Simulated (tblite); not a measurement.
## Run report: C₆H₁₄OSi₂, geometry relaxation (part 1 of 2)

C₆H₁₄OSi₂, computed with GFN2-xTB geometry optimisation, gas phase (tblite 0.8.0).

It belongs to a series of runs on one base structure; here: H on C replaced by CH2SiH3.

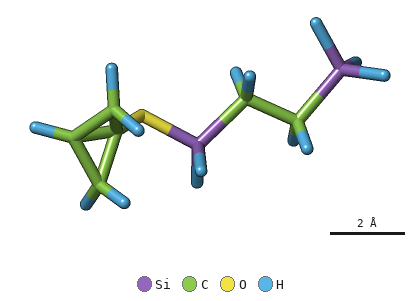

Figure 1. The input geometry (stick view, seen at a tilt).

Summary:

- outcome: converged
- total energy: −747.8028 eV
- hardware: 1 CPU thread, shared host
- wall time: 2 s
- peak memory: 0.18 GiB

Input:
```
{"job": {"kind": "relax", "xc": "GFN2-xTB", "basis": "xTB"}, "charge": 0, "multiplicity": 1}
Si    -4.136400     0.299900     0.417700
C     -2.645500    -0.658400    -0.102100
C     -1.428500     0.030100     0.538200
Si     0.144100    -0.798300     0.113300
O      1.381800    -0.123500     1.111000
C      2.365500     0.186900     0.372900
C      3.226200    -0.768900    -0.521200
C      3.698400     0.522700     0.139000
C      2.660300     1.526900    -0.338200
H     -4.897900    -0.447200     1.442300
H     -4.961300     0.690900    -0.734200
H     -3.687400     1.539100     1.084500
H     -2.678600    -1.688000     0.381400
H     -2.529600    -0.781600    -1.176700
H     -1.538800     0.061000     1.645700
H     -1.421100     1.065700     0.156100
H      0.562200    -0.538800    -1.281500
H      0.136700    -2.262100     0.345300
H      3.465000    -1.723600    -0.050700
H      2.885100    -0.741100    -1.552400
H      4.560100     0.699200     0.718300
H      2.354800     1.499100    -1.411000
H      2.480300     2.437100     0.258300
```

The first line tells a small driver script what to run in tblite; the rest is the geometry in Å.

Launch command:
```bash
OMP_NUM_THREADS=1 python <driver script> task.json out
```

Log:
```
step      E/eV     max force
  0    -746.24687    4.653
  1    -746.71011    2.794
  2    -746.87235    1.244
  3    -746.95513    0.657
  4    -746.99774    0.573
  5    -747.02859    0.415
  6    -747.05913    0.371
  7    -747.08788    0.527
  8    -747.12596    0.651
  9    -747.17052    0.671
 10    -747.21229    0.487
 11    -747.24794    0.472
 12    -747.27650    0.433
 13    -747.30272    0.434
 14    -747.33445    0.417
 15    -747.37255    0.421
 16    -747.40922    0.325
 17    -747.43685    0.433
 18    -747.46013    0.377
 19    -747.47873    0.282
 20    -747.49328    0.294
 21    -747.50826    0.276
 22    -747.52285    0.314
 23    -747.53699    0.285
 24    -747.54863    0.188
 25    -747.55606    0.137
 26    -747.56069    0.162
 27    -747.56457    0.171
 28    -747.56838    0.146
 29    -747.57216    0.123
 30    -747.57525    0.172
 31    -747.57737    0.118
 32    -747.57900    0.109
 33    -747.58046    0.073
 34    -747.58154    0.071
 35    -747.58228    0.073
 36    -747.58284    0.054
 37    -747.58348    0.074
 38    -747.58445    0.081
 39    -747.58566    0.086
 40    -747.58689    0.088
 41    -747.58813    0.092
 42    -747.58965    0.126
 43    -747.59194    0.145
 44    -747.59521    0.129
 45    -747.59867    0.110
 46    -747.60128    0.111
 47    -747.60351    0.112
 48    -747.60562    0.121
 49    -747.60791    0.113
 50    -747.61092    0.123
 51    -747.61455    0.145
 52    -747.61913    0.157
 53    -747.62127    0.303
 54    -747.62896    0.240
 55    -747.63388    0.163
 56    -747.64182    0.181
 57    -747.64526    0.192
 58    -747.64928    0.167
 59    -747.65536    0.105
 60    -747.65783    0.104
 61    -747.66192    0.113
 62    -747.66418    0.166
 63    -747.66649    0.107
 64    -747.66919    0.080
 65    -747.67016    0.081
 66    -747.67237    0.089
 67    -747.67383    0.089
 68    -747.67560    0.097
 69    -747.67749    0.113
 70    -747.68011    0.122
 71    -747.68186    0.107
 72    -747.68405    0.118
 73    -747.68575    0.103
 74    -747.68747    0.100
 75    -747.68927    0.146
 76    -747.69119    0.117
 77    -747.69360    0.115
 78    -747.69525    0.123
 79    -747.69679    0.116
 80    -747.69882    0.132
 81    -747.70059    0.084
 82    -747.70206    0.083
 83    -747.70335    0.087
 84    -747.70465    0.114
 85    -747.70606    0.142
 86    -747.70735    0.119
 87    -747.70864    0.066
 88    -747.70951    0.074
 89    -747.71025    0.069
 90    -747.71094    0.071
 91    -747.71162    0.064
 92    -747.71219    0.059
 93    -747.71266    0.053
 94    -747.71305    0.046
 95    -747.71343    0.045
 96    -747.71381    0.042
 97    -747.71420    0.042
 98    -747.71468    0.049
 99    -747.71530    0.052
100    -747.71603    0.054
101    -747.71681    0.060
102    -747.71772    0.071
103    -747.71885    0.085
104    -747.72039    0.097
105    -747.72213    0.092
106    -747.72374    0.086
107    -747.72515    0.082
108    -747.72701    0.090
109    -747.72875    0.089
110    -747.73013    0.064
111    -747.73108    0.081
112    -747.73211    0.068
113    -747.73339    0.078
114    -747.73471    0.068
115    -747.73555    0.072
116    -747.73646    0.079
117    -747.73734    0.054
118    -747.73813    0.056
119    -747.73871    0.060
120    -747.73934    0.071
121    -747.74005    0.063
122    -747.74114    0.049
123    -747.74147    0.036
124    -747.74177    0.037
125    -747.74193    0.037
126    -747.74214    0.030
127    -747.74238    0.029
128    -747.74269    0.044
129    -747.74309    0.053
130    -747.74357    0.049
131    -747.74409    0.050
132    -747.74458    0.047
133    -747.74502    0.052
134    -747.74554    0.056
135    -747.74626    0.065
136    -747.74737    0.103
137    -747.74884    0.113
138    -747.75057    0.105
139    -747.75178    0.088
140    -747.75287    0.071
141    -747.75364    0.076
142    -747.75471    0.065
143    -747.75560    0.066
144    -747.75653    0.075
145    -747.75762    0.068
146    -747.75891    0.070
147    -747.76030    0.069
148    -747.76141    0.077
149    -747.76253    0.077
150    -747.76373    0.072
151    -747.76573    0.073
152    -747.76693    0.094
153    -747.76868    0.094
154    -747.77039    0.054
155    -747.77100    0.052
156    -747.77168    0.060
157    -747.77223    0.071
158    -747.77273    0.051
159    -747.77329    0.053
160    -747.77361    0.046
161    -747.77404    0.033
162    -747.77431    0.031
163    -747.77454    0.035
164    -747.77471    0.039
165    -747.77489    0.031
166    -747.77509    0.032
167    -747.77537    0.041
168    -747.77570    0.048
169    -747.77603    0.043
170    -747.77642    0.041
171    -747.77700    0.062
172    -747.77794    0.083
173    -747.77914    0.120
174    -747.78019    0.123
175    -747.78002    0.143
176    -747.78196    0.068
177    -747.78287    0.067
178    -747.78562    0.164
179    -747.78649    0.117
180    -747.78842    0.075
181    -747.79042    0.077
182    -747.79140    0.103
183    -747.79264    0.108
184    -747.79398    0.084
185    -747.79489    0.083
186    -747.79567    0.085
187    -747.79632    0.053
188    -747.79691    0.050
189    -747.79728    0.051
190    -747.79783    0.051
191    -747.79834    0.035
192    -747.79868    0.044
193    -747.79908    0.037
194    -747.79939    0.042
195    -747.79961    0.035
196    -747.79976    0.033
197    -747.79992    0.031
198    -747.80006    0.018
199    -747.80017    0.018
200    -747.80024    0.016
201    -747.80030    0.014
202    -747.80035    0.019
203    -747.80041    0.019
204    -747.80048    0.021
205    -747.80056    0.019
206    -747.80063    0.016
207    -747.80070    0.020
208    -747.80077    0.015
209    -747.80083    0.014
210    -747.80089    0.016
211    -747.80094    0.016
212    -747.80100    0.013
213    -747.80107    0.017
214    -747.80114    0.016
215    -747.80121    0.013
216    -747.80126    0.015
217    -747.80129    0.012
218    -747.80132    0.011
219    -747.80135    0.011
220    -747.80139    0.014
221    -747.80144    0.013
222    -747.80151    0.013
223    -747.80157    0.015
224    -747.80162    0.014
225    -747.80165    0.014
226    -747.80168    0.011
227    -747.80171    0.010
228    -747.80174    0.013
229    -747.80177    0.012
230    -747.80179    0.009
231    -747.80182    0.010
232    -747.80184    0.011
233    -747.80186    0.011
234    -747.80188    0.010
235    -747.80191    0.012
236    -747.80194    0.011
237    -747.80197    0.013
238    -747.80202    0.014
239    -747.80207    0.015
240    -747.80214    0.022
241    -747.80224    0.023
242    -747.80234    0.024
243    -747.80244    0.026
244    -747.80255    0.026
245    -747.80265    0.020
246    -747.80273    0.015
247    -747.80277    0.014
248    -747.80280    0.009
```

Trajectory as extended XYZ (Å, eV, eV/Å), 10 of the 249 frames kept, from step=0 to step=248:
```
23
Properties=species:S:1:pos:R:3:forces:R:3 step=0 energy=-746.24687
Si   -4.1364    0.2999    0.4177   -1.3400   0.7790   0.4860
C    -2.6455   -0.6584   -0.1021    0.9420  -1.5640   1.0890
C    -1.4285    0.0301    0.5382   -0.9300   0.7930   0.2010
Si    0.1441   -0.7983    0.1133    1.6030  -0.6530   0.3190
O     1.3818   -0.1235    1.1110   -4.0100  -1.5570   1.7740
C     2.3655    0.1869    0.3729    1.5730   0.4660  -2.5540
C     3.2262   -0.7689   -0.5212   -1.2070   1.9160   0.4890
C     3.6984    0.5227    0.1390    1.8700   0.3220  -0.1570
C     2.6603    1.5269   -0.3382   -0.5540  -1.6800  -0.6520
H    -4.8979   -0.4472    1.4423    0.0420   0.0900  -0.2550
H    -4.9613    0.6909   -0.7342   -0.0040  -0.1050   0.1020
H    -3.6874    1.5391    1.0845   -0.1320  -0.0730  -0.1080
H    -2.6786   -1.6880    0.3814   -0.0410   0.9090  -0.9100
H    -2.5296   -0.7816   -1.1767    0.1330  -0.0340   0.1550
H    -1.5388    0.0610    1.6457   -0.1150   0.1270  -0.7200
H    -1.4211    1.0657    0.1561    0.1090  -0.2020   0.3980
H     0.5622   -0.5388   -1.2815   -0.3470  -0.0920   0.1990
H     0.1367   -2.2621    0.3453    0.0970   0.3350   0.0000
H     3.4650   -1.7236   -0.0507   -0.0280   0.4760  -0.3580
H     2.8851   -0.7411   -1.5524    0.7610  -0.3120   0.0070
H     4.5601    0.6992    0.7183    0.7850   0.1340   0.2650
H     2.3548    1.4991   -1.4110    0.6180   0.6270   0.8370
H     2.4803    2.4371    0.2583    0.1770  -0.7010  -0.6060
23
Properties=species:S:1:pos:R:3:forces:R:3 step=28 energy=-747.56838
Si   -4.4196    0.3484    0.4703    0.0470  -0.0290  -0.0070
C    -2.7923   -0.5649    0.0660    0.0010  -0.0400   0.0090
C    -1.5203    0.0015    0.7071   -0.0430   0.0420  -0.0270
Si    0.0080   -0.9818    0.1493   -0.0270   0.0680   0.0040
O     1.3620   -0.2336    0.6824    0.0640   0.0450  -0.0340
C     2.4529    0.1446   -0.0287    0.0230   0.0310  -0.0400
C     3.5782   -0.6176   -0.6600   -0.0900  -0.0350  -0.0340
C     3.8429    0.5479    0.2530    0.0110  -0.0100  -0.0190
C     2.9189    1.5063   -0.4453   -0.0590   0.0140  -0.0270
H    -5.2330   -0.4212    1.4112    0.0190  -0.0350   0.0730
H    -5.1934    0.5085   -0.7613   -0.0180   0.0290  -0.0410
H    -4.1511    1.6617    1.0490    0.0440   0.0730   0.0140
H    -2.8957   -1.6113    0.3571    0.0370  -0.0360  -0.0010
H    -2.6576   -0.5724   -1.0183    0.0190  -0.0050   0.0410
H    -1.6172    0.0071    1.7957   -0.0280  -0.0510  -0.0660
H    -1.4149    1.0471    0.4075    0.0030   0.0240   0.0240
H     0.0234   -1.0264   -1.3119   -0.0020  -0.0480  -0.1050
H     0.0514   -2.3330    0.7028   -0.0180  -0.0510   0.0390
H     3.8045   -1.6061   -0.2803   -0.1020  -0.0030   0.0050
H     3.7518   -0.5104   -1.7283    0.0390   0.0100   0.0740
H     4.4633    0.6586    1.1098    0.1170   0.0100   0.0870
H     3.0638    1.7204   -1.5004    0.0420  -0.0060   0.0370
H     2.5692    2.3536    0.1292   -0.0800   0.0010  -0.0060
23
Properties=species:S:1:pos:R:3:forces:R:3 step=55 energy=-747.63388
Si   -4.3579    0.3599    0.5696    0.0990  -0.1230  -0.0410
C    -2.8467   -0.6490   -0.0173    0.0790   0.0200   0.0750
C    -1.5606   -0.1048    0.6140    0.0270   0.0090  -0.0520
Si   -0.0104   -1.0202    0.0152   -0.0770   0.0320   0.0240
O     1.1475    0.0869    0.2882   -0.0360   0.1060   0.0380
C     2.3884    0.3188   -0.1832   -0.0810  -0.0500  -0.0200
C     3.4975   -0.5859   -0.5992    0.0270  -0.0170   0.0500
C     3.7373    0.5278    0.3861    0.0980   0.0300   0.0110
C     3.0932    1.6126   -0.4407   -0.0140  -0.0100   0.0120
H    -4.9755   -0.2802    1.7321    0.0050   0.0020   0.0320
H    -5.3462    0.4706   -0.5017   -0.0420   0.0040  -0.0280
H    -3.8776    1.6922    0.9477   -0.0860   0.0190  -0.0140
H    -2.9296   -1.7063    0.2437   -0.1210   0.0460  -0.0020
H    -2.7614   -0.6196   -1.1083    0.0110   0.0560   0.1350
H    -1.6485   -0.1517    1.7049    0.0140  -0.0250  -0.1440
H    -1.4630    0.9540    0.3613   -0.0030  -0.0170   0.0320
H    -0.1068   -1.3538   -1.4078    0.0450  -0.0060  -0.0440
H     0.2229   -2.2599    0.7652    0.0770   0.0220   0.0070
H     3.4805   -1.5879   -0.1909   -0.0160  -0.0730  -0.0830
H     3.9069   -0.5159   -1.6015    0.0090  -0.0010   0.0110
H     4.2070    0.5222    1.3467   -0.0680   0.0720  -0.0470
H     3.4703    1.8213   -1.4365    0.0590  -0.0350  -0.0100
H     2.7279    2.4959    0.0683   -0.0050  -0.0610   0.0570
23
Properties=species:S:1:pos:R:3:forces:R:3 step=83 energy=-747.70335
Si   -4.3604    0.3183    0.6329   -0.0010   0.0090  -0.0130
C    -2.8346   -0.6119   -0.0243    0.0250   0.0000  -0.0060
C    -1.5316   -0.1135    0.5989    0.0340   0.0100   0.0080
Si    0.0300   -0.9398   -0.0913   -0.0120  -0.0370   0.0390
O     1.0337    0.3360   -0.1992   -0.0140  -0.0140  -0.0050
C     2.3605    0.4147   -0.4193    0.0230   0.0470  -0.0120
C     3.4228   -0.6154   -0.5919   -0.0250   0.0180   0.0090
C     3.5587    0.4410    0.4714   -0.0720   0.0150  -0.0460
C     3.2405    1.6182   -0.4131    0.0490   0.0010   0.0380
H    -4.7118   -0.1952    1.9597    0.0180   0.0170   0.0100
H    -5.5050    0.1481   -0.2658    0.0200  -0.0460  -0.0040
H    -4.0538    1.7478    0.7288    0.0030   0.0000   0.0050
H    -2.9345   -1.6788    0.1792   -0.0050  -0.0470  -0.0230
H    -2.7702   -0.5161   -1.1090   -0.0250   0.0200  -0.0140
H    -1.5818   -0.2749    1.6783   -0.0040   0.0760  -0.0210
H    -1.4413    0.9632    0.4403   -0.0650   0.0040   0.0500
H    -0.1333   -1.5346   -1.4194   -0.0210  -0.0230  -0.0340
H     0.5327   -1.9867    0.8120    0.0020   0.0340  -0.0150
H     3.1726   -1.6179   -0.2693    0.0340  -0.0310  -0.0080
H     4.0734   -0.5799   -1.4599   -0.0110   0.0150   0.0020
H     3.7002    0.3693    1.5253    0.0530  -0.0070   0.0420
H     3.8810    1.8234   -1.2651   -0.0250  -0.0360  -0.0230
H     2.8476    2.5116    0.0568    0.0200  -0.0240   0.0220
```

Hardware used: one thread of Arm Neoverse V2. The machine was shared with other jobs.
